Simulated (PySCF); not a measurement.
## Run report: C$_{6}$H$_{7}$F$_{2}$O (charge +1), NMR shielding calculation

- system: C$_{6}$H$_{7}$F$_{2}$O, charge +1
- method: GIAO wB97X/IGLO-II NMR shielding, non-relativistic, gas phase (PySCF 2.14.0)

The geometry comes from this level: GFN2-xTB. It belongs to a series of runs on one base structure; here: wB97X/IGLO-II; guess huckel; damp 0.3. Figures and captions count atoms from 1; the log counts them from 0 in places.

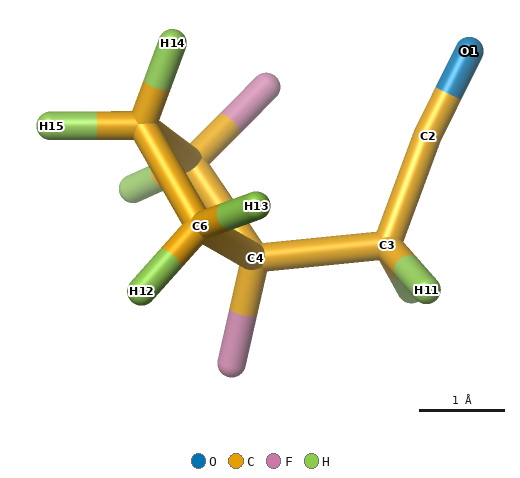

The structure as given in the input (stick view, seen at a tilt; atoms are numbered from 1 in the order of the input). Bond lengths as drawn: C–C 1.39 to 1.57 Å, C–F 1.35 to 1.38 Å, C–H 1.09 to 1.11 Å and C–O 1.12 Å.

## Summary

- outcome: converged
- total energy: −507.443190 hartree
- HOMO: −16.14 eV
- LUMO: −5.31 eV
- isotropic shielding, O: −21.7 ppm
- isotropic shielding, C: 33.7 to 173.0 ppm
- isotropic shielding, F: 320.4 to 331.8 ppm
- isotropic shielding, H: 26.4 to 29.8 ppm
- hardware: 1 CPU thread, shared host
- wall time: 63 s
- peak memory: 1.2 GiB

## Notes

Settings chosen away from the usual ones: wB97X/IGLO-II; guess huckel; damp 0.3.

## Input
```
{"job": {"kind": "nmr", "xc": "wB97X", "basis": "IGLO-II", "pop": false, "scf": {"guess": "huckel", "damp": 0.3}}, "charge": 1, "multiplicity": 1}
O      2.161078     2.029197     0.579724
C      1.863738     1.002417     0.249449
C      1.618739    -0.328766    -0.058747
C      0.116730    -0.711895    -0.332512
F      0.150101    -1.844299    -1.074358
C     -0.842121    -0.748507     0.863877
C     -1.586248     0.477473     0.295057
C     -0.689095     0.450757    -0.950256
F      0.113432     1.561069    -1.092686
H      2.166493    -0.573759    -0.986820
H      2.007890    -0.978217     0.740064
H     -1.433226    -1.662226     0.865777
H     -0.390862    -0.619756     1.844091
H     -1.471387     1.389772     0.875175
H     -2.640342     0.321260     0.087245
H     -1.152520     0.244425    -1.916490
```

The first line tells a small driver script what to run in PySCF; the rest is the geometry in Å.

Launch command:
```bash
OMP_NUM_THREADS=1 python <driver script> task.json out
```

## The program's output
```
damping 0.30 in the first 6 cycles
final grid: 139272 points
cycle   1  E = -500.9138496868  dE =  1.990e+00  |g| = 6.141e+00  |ddm| = 5.844e+00
cycle   2  E = -504.5120444627  dE = -3.598e+00  |g| = 4.254e+00  |ddm| = 5.490e+00
cycle   3  E = -505.9042972437  dE = -1.392e+00  |g| = 2.988e+00  |ddm| = 3.470e+00
cycle   4  E = -506.6451588330  dE = -7.409e-01  |g| = 2.236e+00  |ddm| = 2.563e+00
cycle   5  E = -506.9520519122  dE = -3.069e-01  |g| = 1.706e+00  |ddm| = 1.648e+00
cycle   6  E = -506.5932080163  dE =  3.588e-01  |g| = 2.366e+00  |ddm| = 1.626e+00
cycle   7  E = -504.9816681418  dE =  1.612e+00  |g| = 3.490e+00  |ddm| = 2.857e+00
cycle   8  E = -507.4150940795  dE = -2.433e+00  |g| = 3.758e-01  |ddm| = 2.263e+00
cycle   9  E = -507.4401969363  dE = -2.510e-02  |g| = 1.501e-01  |ddm| = 2.445e-01
cycle  10  E = -507.4429774919  dE = -2.781e-03  |g| = 3.843e-02  |ddm| = 9.092e-02
cycle  11  E = -507.4431805490  dE = -2.031e-04  |g| = 6.961e-03  |ddm| = 2.575e-02
cycle  12  E = -507.4431891463  dE = -8.597e-06  |g| = 1.659e-03  |ddm| = 6.171e-03
cycle  13  E = -507.4431897869  dE = -6.406e-07  |g| = 7.614e-04  |ddm| = 1.807e-03
cycle  14  E = -507.4431899029  dE = -1.160e-07  |g| = 2.476e-04  |ddm| = 6.106e-04
cycle  15  E = -507.4431899276  dE = -2.471e-08  |g| = 6.416e-05  |ddm| = 3.625e-04
cycle  16  E = -507.4431899301  dE = -2.494e-09  |g| = 2.659e-05  |ddm| = 9.692e-05
cycle  17  E = -507.4431899306  dE = -4.831e-10  |g| = 1.071e-05  |ddm| = 4.908e-05
converged SCF energy = -507.4431899306

GIAO shielding tensors (ppm)
atom      isotropic    diamagn.    paramagn.     s11        s22        s33       span
  0 O      -21.747     397.277    -419.024   -201.986   -156.183    292.928    494.914
  1 C       33.672     260.379    -226.707    -89.900    -84.731    275.647    365.547
  2 C      173.019     250.649     -77.630    154.297    175.018    189.742     35.446
  3 C       83.799     242.608    -158.809     61.660     70.602    119.134     57.474
  4 F      320.446     468.267    -147.821    278.036    331.736    351.566     73.530
  5 C      161.040     252.298     -91.258    143.178    151.086    188.855     45.676
  6 C      168.872     252.754     -83.882    151.467    164.596    190.553     39.086
  7 C       94.570     248.578    -154.007     63.290     84.232    136.188     72.898
  8 F      331.790     477.070    -145.281    279.097    304.906    411.366    132.268
  9 H       28.044      26.578       1.466     23.288     26.353     34.490     11.202
 10 H       28.099      26.869       1.230     24.176     26.365     33.755      9.579
 11 H       29.045      30.139      -1.094     25.605     26.888     34.642      9.037
 12 H       29.650      31.354      -1.704     26.574     27.731     34.644      8.070
 13 H       29.848      31.333      -1.485     27.007     27.648     34.888      7.882
 14 H       29.121      29.546      -0.425     25.302     26.323     35.737     10.435
 15 H       26.434      29.593      -3.159     23.179     26.656     29.466      6.288
```

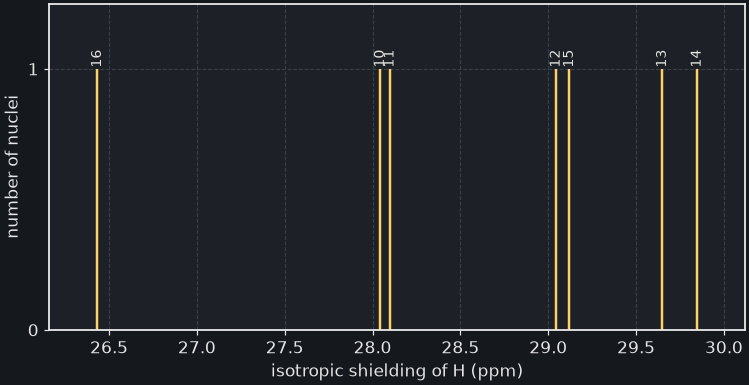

Isotropic shieldings of the hydrogen nuclei in this fixed geometry, labelled by atom number; shielding grows to the right, so chemical shift grows to the left. The least shielded is H16 (26.4 ppm), the most shielded H14 (29.8 ppm).

Hardware used: one thread of Arm Neoverse V2. The machine was shared with other jobs.
